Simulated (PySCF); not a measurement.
# BH6OPSi: the cost of one run

Programs: PySCF 2.14.0, with density-fitted response routines of our own. Each step states its level of theory. These are calculated values for one molecule in the gas phase, unless marked as measured. Atoms count from 0, in the outputs and in this text.

### Step 1. Starting geometry

10 atoms, charge 0, multiplicity 1; geometry from: GFN2-xTB. The atoms were then displaced at random by about 0.01 Å, so the start is not that level's minimum.

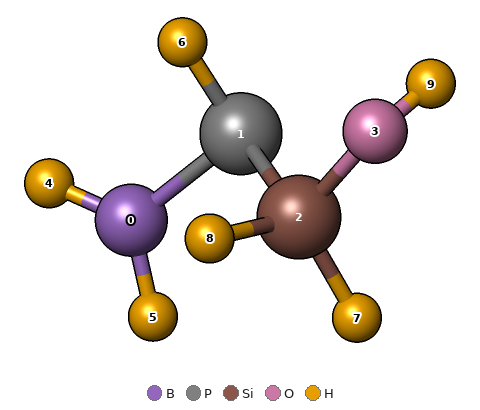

As it starts; boron purple, phosphorus grey, silicon brown, oxygen pink, hydrogen amber, atoms numbered; sticks join atoms by distance.

### Step 2. Relaxing the molecule at PBE0-D3(BJ)/def2-SVP

What the job is given:

```
{"job": {"xc": "PBE0", "basis": "def2-SVP", "d3": "d3bj", "grid": 1, "shake": 0.01, "kind": "geom"}, "charge": 0, "multiplicity": 1}
B      2.057790    -0.185120    -0.601560
P      0.510680    -0.977130    -0.022010
Si    -1.110870     0.573580     0.023260
O     -2.348090    -0.042530     0.786440
H      3.053520    -0.334790    -0.069150
H      1.991270     0.431830    -1.620190
H      0.754410    -1.195000     1.322240
H     -1.369090     0.895560    -1.372700
H     -0.816870     1.760060     0.864670
H     -2.672310    -0.947380     0.667950
```

Launch:

```
$ OMP_NUM_THREADS=1 python probes_run.py task.json out
```

One launch serves the whole session: the jobs run in the order shown.

Q: Estimate the wall time and peak memory of this first job on 1 thread of Arm Neoverse V1, shared host.

About 30 s, with a peak of 0.39 GiB.
